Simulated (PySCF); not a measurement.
# CH8OSi2: core binding energies at several levels of theory, part 3 of 4

PySCF 2.14.0. Atoms count from 0. The steps go on from the part before.

### 7 X-ray photoelectron lines: HF, X2C

What the job is given:

```
{"job": {"kind": "xps", "xc": "HF"}, "charge": 0, "multiplicity": 1}
C      1.913095    -0.500967     0.251730
Si     0.712445     0.744109    -0.453643
O     -0.829284     0.417679     0.045671
Si    -2.192620    -0.173600     0.748287
H      1.661437    -1.522217    -0.073424
H      2.937842    -0.278115    -0.085855
H      1.904717    -0.478603     1.352511
H      0.742883     0.704845    -1.947139
H      1.073806     2.122969    -0.003895
H     -1.865157    -1.348437     1.613514
H     -2.828175     0.883893     1.589082
H     -3.158113    -0.604576    -0.305545
```

Method: delta-SCF UKS HF, pcX-2 on the ionised atom, pcseg-1 elsewhere, spin-free X2C.

What it wrote:

```text
ground state, core basis on atom 0 (C), 135 functions
  cycle   1  E = -696.37936282  |g| = 5.26e-01
  cycle   2  E = -696.43423393  |g| = 3.19e-01
  cycle   3  E = -696.45385304  |g| = 6.05e-02
  cycle   4  E = -696.45506131  |g| = 5.64e-03
  cycle   5  E = -696.45507973  |g| = 1.31e-03
  cycle   6  E = -696.45508083  |g| = 2.97e-04
  E(ground) = -696.45508083 Eh
hole in C 1s of atom 0
  cycle   1  E = -685.23816210  |g| = 1.49e+00
  cycle   2  E = -685.60624316  |g| = 7.44e-01
  cycle   3  E = -685.78712551  |g| = 9.59e-02
  cycle   4  E = -685.79092556  |g| = 2.15e-02
  cycle   5  E = -685.79139595  |g| = 1.49e-02
  cycle   6  E = -685.79172855  |g| = 7.55e-03
  cycle   7  E = -685.79186828  |g| = 1.86e-03
  cycle   8  E = -685.79187583  |g| = 4.18e-04
  E(ion) = -685.79187583 Eh   <S^2> = 0.7830   hole on atom = 1.000   binding energy = 290.161 eV
ground state, core basis on atom 1 (Si), 146 functions
  cycle   1  E = -696.53164381  |g| = 7.62e-02
  cycle   2  E = -696.53195887  |g| = 9.04e-03
  cycle   3  E = -696.53197404  |g| = 2.71e-03
  cycle   4  E = -696.53197583  |g| = 7.80e-04
  cycle   5  E = -696.53197604  |g| = 2.85e-04
  E(ground) = -696.53197604 Eh
hole in Si 1s of atom 1
  cycle   1  E = -627.57304361  |g| = 4.32e+00
  cycle   2  E = -628.51292832  |g| = 9.96e-01
  cycle   3  E = -628.60857591  |g| = 9.58e-02
  cycle   4  E = -628.61113779  |g| = 3.38e-02
  cycle   5  E = -628.61158767  |g| = 8.50e-03
  cycle   6  E = -628.61163321  |g| = 3.01e-03
  cycle   7  E = -628.61164663  |g| = 1.43e-03
  cycle   8  E = -628.61165158  |g| = 6.32e-04
  cycle   9  E = -628.61165255  |g| = 2.62e-04
  E(ion) = -628.61165255 Eh   <S^2> = 0.7541   hole on atom = 1.000   binding energy = 1848.206 eV
hole in Si 2p of atom 1
  cycle   1  E = -692.28856531  |g| = 1.21e+00
  cycle   2  E = -692.56965596  |g| = 3.91e-01
  cycle   3  E = -692.59906130  |g| = 3.77e-02
  cycle   4  E = -692.59963695  |g| = 1.81e-02
  cycle   5  E = -692.59980093  |g| = 6.37e-03
  cycle   6  E = -692.59983872  |g| = 2.85e-03
  cycle   7  E = -692.59985215  |g| = 1.15e-03
  cycle   8  E = -692.59985480  |g| = 4.14e-04
  E(ion) = -692.59985480 Eh   <S^2> = 0.7555   hole on atom = 1.002   binding energy = 106.998 eV
  2p3/2 = 106.784 eV   2p1/2 = 107.378 eV
ground state, core basis on atom 2 (O), 135 functions
  cycle   1  E = -696.49458483  |g| = 4.00e-02
  cycle   2  E = -696.49475320  |g| = 1.09e-02
  cycle   3  E = -696.49476947  |g| = 6.16e-03
  cycle   4  E = -696.49477554  |g| = 4.26e-04
  E(ground) = -696.49477554 Eh
hole in O 1s of atom 2
  cycle   1  E = -675.93538294  |g| = 2.21e+00
  cycle   2  E = -676.47466034  |g| = 1.16e+00
  cycle   3  E = -676.75631862  |g| = 9.66e-02
  cycle   4  E = -676.75887310  |g| = 1.88e-02
  cycle   5  E = -676.75917678  |g| = 8.60e-03
  cycle   6  E = -676.75925299  |g| = 2.61e-03
  cycle   7  E = -676.75925953  |g| = 6.68e-04
  cycle   8  E = -676.75926000  |g| = 1.98e-04
  E(ion) = -676.75926000 Eh   <S^2> = 0.7671   hole on atom = 1.000   binding energy = 537.031 eV
ground state, core basis on atom 3 (Si), 146 functions
  cycle   1  E = -696.52999719  |g| = 8.82e-02
  cycle   2  E = -696.53044135  |g| = 3.64e-02
  cycle   3  E = -696.53064670  |g| = 1.15e-02
  cycle   4  E = -696.53067146  |g| = 7.91e-04
  cycle   5  E = -696.53067173  |g| = 2.38e-04
  E(ground) = -696.53067173 Eh
hole in Si 1s of atom 3
  cycle   1  E = -627.56546873  |g| = 4.31e+00
  cycle   2  E = -628.51135535  |g| = 9.86e-01
  cycle   3  E = -628.59708281  |g| = 8.82e-02
  cycle   4  E = -628.59878525  |g| = 3.56e-02
  cycle   5  E = -628.59925867  |g| = 7.14e-03
  cycle   6  E = -628.59929355  |g| = 2.68e-03
  cycle   7  E = -628.59930525  |g| = 1.44e-03
  cycle   8  E = -628.59931108  |g| = 4.89e-04
  E(ion) = -628.59931108 Eh   <S^2> = 0.7541   hole on atom = 1.000   binding energy = 1848.506 eV
hole in Si 2p of atom 3
  cycle   1  E = -692.28148502  |g| = 1.20e+00
  cycle   2  E = -692.56503486  |g| = 3.75e-01
  cycle   3  E = -692.58737010  |g| = 3.58e-02
  cycle   4  E = -692.58778145  |g| = 1.92e-02
  cycle   5  E = -692.58794417  |g| = 5.73e-03
  cycle   6  E = -692.58797882  |g| = 2.75e-03
  cycle   7  E = -692.58799273  |g| = 1.07e-03
  cycle   8  E = -692.58799519  |g| = 3.09e-04
  E(ion) = -692.58799519 Eh   <S^2> = 0.7558   hole on atom = 1.002   binding energy = 107.286 eV
  2p3/2 = 107.075 eV   2p1/2 = 107.669 eV
```

Run time: 33 s. Hardware: 1 thread of Arm Neoverse N1, shared host; peak memory 0.53 GiB.

Binding energies by hole, beside the orbital energy of the ground state; the difference holds orbital relaxation and, for a density functional, its self-interaction error:

```
       hole  stands for                  environment  ΔSCF (eV; 2p as the shell's mean)  −ε (eV)   ⟨S²⟩
  C1s on C0          C0   methyl carbon bonded to Si                             290.16    305.2  0.783
Si1s on Si1         Si1  silicon bonded to C, O, 2 H                            1848.21   1876.5  0.754
Si2p on Si1         Si1  silicon bonded to C, O, 2 H                             106.98    115.4  0.755
  O1s on O2          O2        oxygen bonded to 2 Si                             537.03    559.4  0.767
Si1s on Si3         Si3     silicon bonded to O, 3 H                            1848.51   1876.6  0.754
Si2p on Si3         Si3     silicon bonded to O, 3 H                             107.27    115.6  0.756
```

With the spin-orbit splitting: Si1 2p3/2 106.78, 2p1/2 107.38 eV; Si3 2p3/2 107.07, 2p1/2 107.67 eV. The table gives each 2p level as the mean over the whole 2p shell (two parts 2p3/2, one part 2p1/2), which differs a little from the single hole in the log.

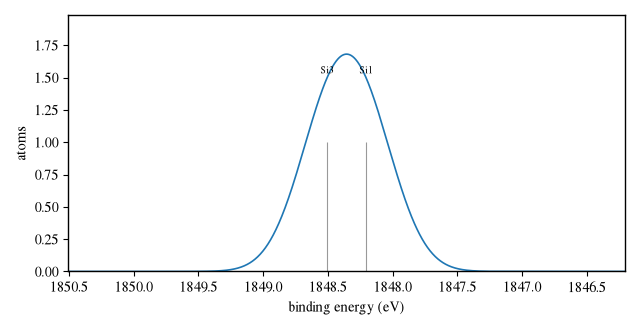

The Si1s photoelectron lines, weighted by the number of atoms. Lines are broadened to a width of 0.60 eV (Gaussian).

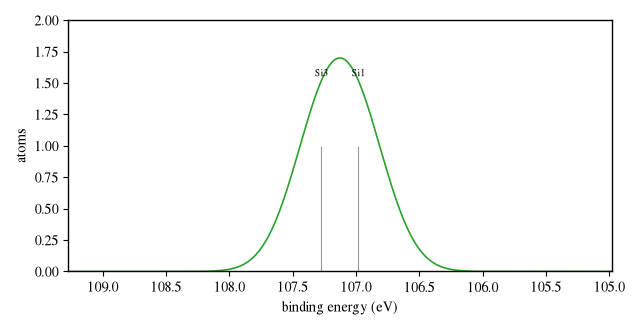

The Si2p photoelectron lines, weighted by the number of atoms. Lines are broadened to a width of 0.60 eV (Gaussian).

### 8 X-ray photoelectron lines: SCAN, X2C

The job, as its differences from that of step 7:

```diff
@@ -1,2 +1,2 @@
-{"job": {"kind": "xps", "xc": "HF"}, "charge": 0, "multiplicity": 1}
+{"job": {"kind": "xps", "basis": "pcX-1"}, "charge": 0, "multiplicity": 1}
 C      1.913095    -0.500967     0.251730
```

Method: delta-SCF UKS SCAN, pcX-1 on the ionised atom, pcseg-1 elsewhere, spin-free X2C.

What it wrote:

```text
ground state, core basis on atom 0 (C), 114 functions
  cycle   1  E = -698.13693543  |g| = 7.86e-01
  cycle   2  E = -697.79062532  |g| = 1.53e+00
  cycle   3  E = -698.25400899  |g| = 1.79e-01
  cycle   4  E = -698.26064393  |g| = 6.17e-02
  cycle   5  E = -698.26159094  |g| = 9.00e-03
  cycle   6  E = -698.26161626  |g| = 2.18e-03
  cycle   7  E = -698.26161680  |g| = 4.45e-04
  E(ground) = -698.32967800 Eh
hole in C 1s of atom 0
  cycle   1  E = -687.03232784  |g| = 1.50e+00
  cycle   2  E = -686.53886668  |g| = 1.67e+00
  cycle   3  E = -687.55304402  |g| = 3.20e-01
  cycle   4  E = -687.57844126  |g| = 1.94e-01
  cycle   5  E = -687.59208083  |g| = 4.81e-02
  cycle   6  E = -687.59298167  |g| = 4.78e-03
  cycle   7  E = -687.59299770  |g| = 2.13e-03
  cycle   8  E = -687.59300169  |g| = 8.12e-04
  cycle   9  E = -687.59300429  |g| = 2.89e-04
  E(ion) = -687.65998302 Eh   <S^2> = 0.7668   hole on atom = 1.000   binding energy = 290.337 eV
ground state, core basis on atom 1 (Si), 126 functions
  cycle   1  E = -698.36188385  |g| = 1.85e-01
  cycle   2  E = -698.36169199  |g| = 5.50e-02
  cycle   3  E = -698.36167140  |g| = 4.95e-02
  cycle   4  E = -698.36232958  |g| = 6.76e-03
  cycle   5  E = -698.36233624  |g| = 1.50e-03
  cycle   6  E = -698.36233532  |g| = 1.90e-04
  E(ground) = -698.38821735 Eh
hole in Si 1s of atom 1
  cycle   1  E = -629.41642000  |g| = 4.35e+00
  cycle   2  E = -629.66815340  |g| = 2.04e+00
  cycle   3  E = -630.23403329  |g| = 6.47e-01
  cycle   4  E = -630.43233598  |g| = 2.72e-01
  cycle   5  E = -630.45561019  |g| = 1.39e-01
  cycle   6  E = -630.46364329  |g| = 2.32e-02
  cycle   7  E = -630.46380078  |g| = 1.21e-02
  cycle   8  E = -630.46388252  |g| = 2.38e-03
  cycle   9  E = -630.46388370  |g| = 4.22e-04
  E(ion) = -630.49843743 Eh   <S^2> = 0.7521   hole on atom = 1.000   binding energy = 1847.375 eV
hole in Si 2p of atom 1
  cycle   1  E = -694.07440142  |g| = 1.23e+00
  cycle   2  E = -694.03736335  |g| = 1.01e+00
  cycle   3  E = -694.36301639  |g| = 2.24e-01
  cycle   4  E = -694.38440674  |g| = 1.15e-01
  cycle   5  E = -694.38848554  |g| = 4.72e-02
  cycle   6  E = -694.38946771  |g| = 9.09e-03
  cycle   7  E = -694.38950449  |g| = 3.74e-03
  cycle   8  E = -694.38951155  |g| = 4.46e-04
  E(ion) = -694.42653552 Eh   <S^2> = 0.7510   hole on atom = 1.003   binding energy = 107.803 eV
  2p3/2 = 107.540 eV   2p1/2 = 108.164 eV
ground state, core basis on atom 2 (O), 114 functions
  cycle   1  E = -698.26611002  |g| = 4.56e-02
  cycle   2  E = -698.26574148  |g| = 6.20e-02
  cycle   3  E = -698.26650014  |g| = 1.61e-02
  cycle   4  E = -698.26654276  |g| = 3.60e-03
  cycle   5  E = -698.26654583  |g| = 3.86e-04
  E(ground) = -698.33101148 Eh
hole in O 1s of atom 2
  cycle   1  E = -677.67817999  |g| = 2.23e+00
  cycle   2  E = -677.24863570  |g| = 2.15e+00
  cycle   3  E = -678.44965093  |g| = 3.88e-01
  cycle   4  E = -678.49229648  |g| = 1.02e-01
  cycle   5  E = -678.49696104  |g| = 4.15e-02
  cycle   6  E = -678.49788981  |g| = 7.44e-03
  cycle   7  E = -678.49791736  |g| = 1.76e-03
  cycle   8  E = -678.49791885  |g| = 5.06e-04
  cycle   9  E = -678.49791857  |g| = 1.36e-04
  E(ion) = -678.56302028 Eh   <S^2> = 0.7609   hole on atom = 1.000   binding energy = 537.914 eV
ground state, core basis on atom 3 (Si), 126 functions
  cycle   1  E = -698.36123091  |g| = 1.86e-01
  cycle   2  E = -698.36077955  |g| = 7.30e-02
  cycle   3  E = -698.36010329  |g| = 8.92e-02
  cycle   4  E = -698.36157512  |g| = 1.01e-02
  cycle   5  E = -698.36159227  |g| = 7.80e-04
  cycle   6  E = -698.36159420  |g| = 1.46e-04
  E(ground) = -698.38808894 Eh
hole in Si 1s of atom 3
  cycle   1  E = -629.41072737  |g| = 4.34e+00
  cycle   2  E = -628.35654617  |g| = 2.33e+00
  cycle   3  E = -629.09241072  |g| = 1.55e+00
  cycle   4  E = -630.34523611  |g| = 5.02e-01
  cycle   5  E = -630.37944512  |g| = 4.38e-01
  cycle   6  E = -630.45266346  |g| = 5.43e-02
  cycle   7  E = -630.45413497  |g| = 1.91e-02
  cycle   8  E = -630.45432460  |g| = 6.76e-03
  cycle   9  E = -630.45434956  |g| = 1.26e-03
  cycle  10  E = -630.45435108  |g| = 2.67e-04
  E(ion) = -630.48941648 Eh   <S^2> = 0.7521   hole on atom = 1.000   binding energy = 1847.617 eV
hole in Si 2p of atom 3
  cycle   1  E = -694.06881294  |g| = 1.22e+00
  cycle   2  E = -693.99610898  |g| = 1.01e+00
  cycle   3  E = -694.35074324  |g| = 2.27e-01
  cycle   4  E = -694.37249605  |g| = 1.34e-01
  cycle   5  E = -694.37841773  |g| = 5.01e-02
  cycle   6  E = -694.37951801  |g| = 9.02e-03
  cycle   7  E = -694.37955379  |g| = 3.68e-03
  cycle   8  E = -694.37956066  |g| = 8.67e-04
  cycle   9  E = -694.37956249  |g| = 1.76e-04
  E(ion) = -694.41721164 Eh   <S^2> = 0.7510   hole on atom = 1.002   binding energy = 108.053 eV
  2p3/2 = 107.792 eV   2p1/2 = 108.415 eV
```

It took 41 s on 1 thread of Arm Neoverse N1, shared host; peak memory 0.53 GiB.

Binding energies by hole, beside the orbital energy of the ground state; the difference holds orbital relaxation and, for a density functional, its self-interaction error:

```
       hole  stands for                  environment  ΔSCF (eV; 2p as the shell's mean)  −ε (eV)   ⟨S²⟩
  C1s on C0          C0   methyl carbon bonded to Si                             290.34    273.2  0.767
Si1s on Si1         Si1  silicon bonded to C, O, 2 H                            1847.38   1793.9  0.752
Si2p on Si1         Si1  silicon bonded to C, O, 2 H                             107.75     96.7  0.751
  O1s on O2          O2        oxygen bonded to 2 Si                             537.91    516.2  0.761
Si1s on Si3         Si3     silicon bonded to O, 3 H                            1847.62   1794.1  0.752
Si2p on Si3         Si3     silicon bonded to O, 3 H                             108.00     96.8  0.751
```

With the spin-orbit splitting: Si1 2p3/2 107.54, 2p1/2 108.16 eV; Si3 2p3/2 107.79, 2p1/2 108.42 eV. The table gives each 2p level as the mean over the whole 2p shell (two parts 2p3/2, one part 2p1/2), which differs a little from the single hole in the log.

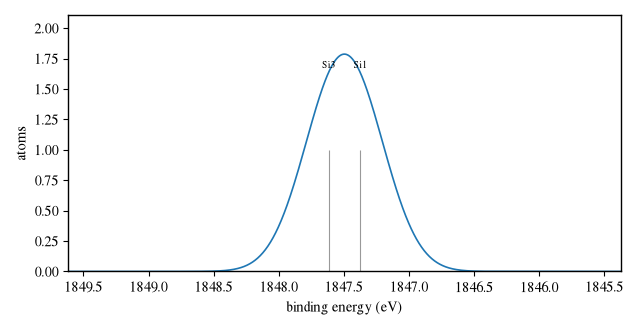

The Si1s photoelectron lines, weighted by the number of atoms. Lines are broadened to a width of 0.60 eV (Gaussian).

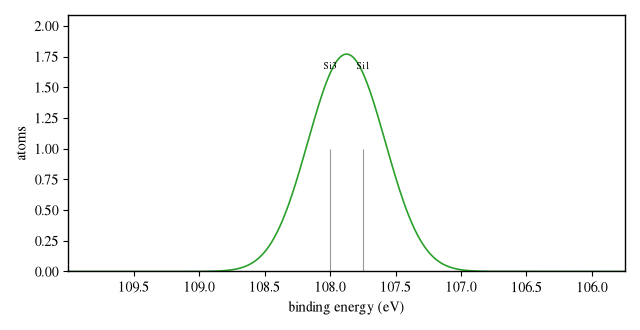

The Si2p photoelectron lines, weighted by the number of atoms. Lines are broadened to a width of 0.60 eV (Gaussian).

(Continued in part 4 of 4.)
